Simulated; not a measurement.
Run report: Pt, single-point calculation

- system: Pt (1 atom in the cell)
- method: DFT, PBE, all-electron LAPW, scalar-relativistic, no spin polarisation

It belongs to a series of runs on one base structure; here: x and y stretched by +1 %, z held.

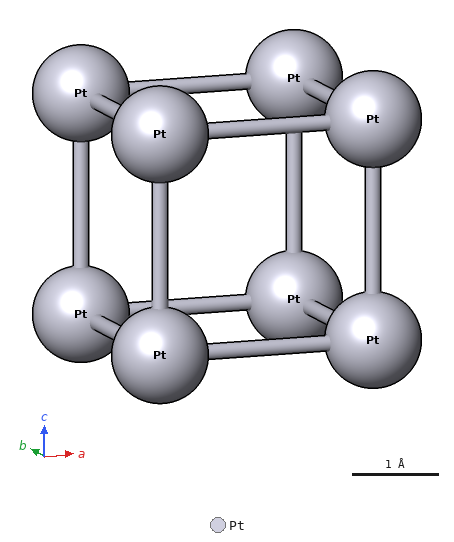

The structure as given in the input (ball-and-stick view of the cell of the calculation, seen slightly off an axis). An atom can appear more than once, as a periodic image. Near neighbours in the periodic cell (some may lie outside the picture): Pt has 6 Pt at 2.62 to 2.65 Å.

Results in brief:

- outcome: converged
- space group (tolerance 0.01 Å): P4/mmm (123)
- electrons in bands (core shells apart): 48
- free energy: −500956.8825 eV
- Fermi energy: 22.237 eV
- pressure: −3.46 GPa
- largest force (length of the vector): under 0.001 eV/Å
- hardware: 1 thread of Arm Neoverse V1, 24 GiB of memory available, shared host
- wall time: 37 s
- peak memory: 0.57 GiB

Notes:

Spin–orbit coupling is left out, which matters for Pt.

Input:
```yaml
crystal:
  lattice:
    - [2.6510982664, 0.0, 0.0]
    - [0.0, 2.6510982664, 0.0]
    - [0.0, 0.0, 2.6248497688]
  atoms:
    - { symbol: Pt, position: [0.0, 0.0, 0.0] }
kpoints:
  mp_grid: { grid: [12, 12, 12] }
scf:
  occupations: { method: fermi_dirac, width: 0.08 }
hamiltonian:
  xc: pbe
  pseudopotentials: { kind: all_electron, lapw: { basis_error: 0.00025 } }
output:
  forces: true
  stress: true
  eigenvalues: true
```

Launch command:
```bash
dft run input.yaml --threads 1 --pin off --max-ram 2048MiB --backend cpu --events-out ev --progress --plain --runs-dir out
```

The program's output:
```
LAPW: plane waves up to 9.645 Å⁻¹, error target 2.5e-4 eV per atom; small_component_spin mean_spin; Pt in spheres of 1.312 Å, 48 of its electrons in bands, Dirac shells [] (how accurate: hamiltonian.pseudopotentials.lapw.basis_error, Limitations)
Engine: dft, aarch64-unknown-linux-gnu
Pseudopotentials: kind: all_electron
Pseudopotential: Pt, LAPW, valence charge 48, lapw/all_electron/scalar/gaussian/Pt, Koelling and Harmon's equation, gaussian nucleus
Functional definition: PBE
  parameter kappa = 0.804
  parameter beta = 0.06672455060314922
  exchange = pbe_x(kappa = kappa, mu = beta*pi^2/3)
  correlation = pbe_c(beta = beta)
Crystal: 1 atoms, lattice volume = 18.448 Å³
Basis set: ecut = 354.44042674089076 eV, 257 PW (Γ), exchange–correlation at level 2
Bands: 29, of which v1, the nominal top of the filled ones, is band 24 counted from 1 (23 counted from 0)
Symmetry: 16 space group operations
Space group: P4/mmm (ITA 123), of the structure as read, at distance tolerance 2.6e-5 Å
k-points: 196 of 1728
Non-local potential: Pt, projectors of the file, none
Initial density: superposition of atomic densities (chi_scale 0.1, normalization cell)
Initial wavefunctions: plane waves of lowest kinetic energy (no species holds an atomic orbital)
Functional: x = pbe(κ = 0.804, μ = 0.2195149727645171), c = pbe(β = 0.06672455060314922)
iter 1 solved again at ethr=3.79e-4 eV; its pass at ethr=1.00e-1 eV (dr2=1.82e-1 eV) is discarded
SCF iter   1: F=—  HF=-500957.196496 eV  |F-HF|=—  |Δ(HF+E_count)|=         —  Δρ=3.35e-2  dr2=1.82e-1  ethr=3.79e-4  ⟨swp⟩=2.8  Hψ=34163  notcnv=0
preconditioner: auto → LDOS  [metal: Δε(μ)=0.005 eV  Ē_g=14.319 eV  σ=0.080 eV  W_gap=0.02  n_scr=6 (ndim 8)  ℏωp=27.3 eV  f_vac=0.179  D(μ)=1.28/eV (n_scr^D=18)  β→1.0]
iter 2 solved again at ethr=1.45e-5 eV; its pass at ethr=3.79e-4 eV (dr2=6.98e-3 eV) is discarded
SCF iter   2: F=—  HF=-500957.004355 eV  |F-HF|=—  |Δ(HF+E_count)|=   1.92e-1  Δρ=7.13e-3  dr2=6.98e-3  ethr=1.45e-5  ⟨swp⟩=2.0  Hψ=28887  notcnv=0
SCF iter   3: F=—  HF=-500956.893756 eV  |F-HF|=—  |Δ(HF+E_count)|=   1.11e-1  Δρ=4.37e-3  dr2=2.39e-3  ethr=1.45e-5  ⟨swp⟩=3.0  Hψ=18345  notcnv=0
SCF iter   4: F=—  HF=-500956.882530 eV  |F-HF|=—  |Δ(HF+E_count)|=         —  Δρ=1.67e-3  dr2=3.16e-4  ethr=4.98e-6  ⟨swp⟩=2.0  Hψ=16403  notcnv=0
the basis was enlarged: its passes take 1.5 MiB over the memory plan, 1 of 1 planned eigensolver slots
SCF iter   5: F=—  HF=-500956.882489 eV  |F-HF|=—  |Δ(HF+E_count)|=   4.13e-5  Δρ=3.18e-4  dr2=9.04e-6  ethr=6.58e-7  ⟨swp⟩=2.5  Hψ=16544  notcnv=0
SCF iter   6: F=-500956.882513 eV  HF=-500956.882512 eV  |F-HF|=1.43e-7  |Δ(HF+E_count)|=   2.38e-5  Δρ=1.87e-5  dr2=2.77e-8  ethr=1.88e-8  ⟨swp⟩=3.0  Hψ=17398  notcnv=0
SCF 1 converged in 6 iterations: F = -500956.882513 eV  dr2 = 2.77e-8
SCF converged after 6 iterations
Free energy (F): -500956.882513 eV
Harris-Foulkes:  -500956.882512 eV  (|F-HF|=1.43e-7)
Internal energy: -500956.853637 eV  (E = F + TS)
E sigma→0 (E₀):  -500956.868075 eV
Entropy (-TS):   -0.028876 eV (-28.876 meV/atom)
Fermi energy:    22.236582 eV
--- Per-component energies (eV) ---
  E_band       = -6520.448694
  E_kinetic    = 568887.188815
  E_xc         = -9692.856842
  E_electrostatic = -1060151.185610  (all electrons and nuclei)
  E_smearing   = -0.028876  (= −TS)
  E_closure    = 0.000000  (closes the sum)
  E_atoms      = -500951.217831  (free atoms, spherical and without spin; not in F)
  Σ components = -500956.882513   (vs F -500956.882513, Δ=0.00e0)
  Basis errors (estimates in eV, not in F): energy 8.6e-5 per atom: plane waves 7.5e-5 (4.2e-5 summed), levels above the bands 9.8e-99, relativity 6.4e-9, radial functions 1.1e-5, core shells 5.1e-9; eigenvalues (radial functions only) 2.6e-7; not estimated: angular momenta, meshes, grids; target (lapw.basis_error) 2.5e-4; muffin-tin radii Pt 1.312 Å
--- Forces (eV/Å), atoms counted from 1 ---
  atom   1  Pt    -0.00000000     0.00000000     0.00000000
  max |Σ_I F_I| component: 1.58e-30 eV/Å
--- Stress (GPa, compression-positive) ---
       -4.600994       0.000000       0.000000
        0.000000      -4.600994       0.000000
        0.000000       0.000000      -1.170888
  P = ⅓ Tr σ = -3.4576 GPa (-34.576 kbar)
--- Band table (eV; the first three rows and the last of 196) ---
  k-point 0: bands = ["-493.2085", "-493.2003", "-493.2003", "-280.5292", "-280.5222", "-280.4722", "-280.4722", "-280.4648", "-75.7150", "-44.2504", "-44.2458", "-44.2458", "-44.2186", "-44.2166", "-44.2166", "-44.1764", "-29.7305", "-29.7305", "-29.7259", "14.0863", "16.7926", "16.8651", "22.5134", "22.5724", "22.5724", "37.1935", "37.1935", "37.6017", "42.8994"]
  k-point 1: bands = ["-493.2085", "-493.2003", "-493.2003", "-280.5292", "-280.5222", "-280.4722", "-280.4722", "-280.4648", "-75.7134", "-44.2508", "-44.2457", "-44.2457", "-44.2187", "-44.2165", "-44.2165", "-44.1765", "-29.7566", "-29.7280", "-29.7280", "14.2840", "16.9017", "16.9660", "22.3961", "22.3961", "22.5275", "36.2712", "37.5388", "37.5388", "43.5743"]
  k-point 2: bands = ["-493.2085", "-493.2003", "-493.2003", "-280.5292", "-280.5222", "-280.4722", "-280.4722", "-280.4648", "-75.7089", "-44.2517", "-44.2455", "-44.2455", "-44.2187", "-44.2163", "-44.2163", "-44.1765", "-29.8400", "-29.7212", "-29.7212", "14.8101", "17.0035", "17.5115", "21.9447", "21.9447", "22.5660", "33.8729", "38.4779", "38.4779", "42.6655"]
  k-point 195: bands = ["-493.2085", "-493.2003", "-493.2003", "-280.5292", "-280.5222", "-280.4722", "-280.4722", "-280.4648", "-75.6491", "-44.2541", "-44.2486", "-44.2486", "-44.2166", "-44.2145", "-44.2145", "-44.1775", "-30.0894", "-30.0458", "-30.0458", "17.6077", "17.6077", "17.7244", "24.2036", "24.3096", "32.1363", "32.1499", "32.1499", "32.3278", "38.3581"]
```
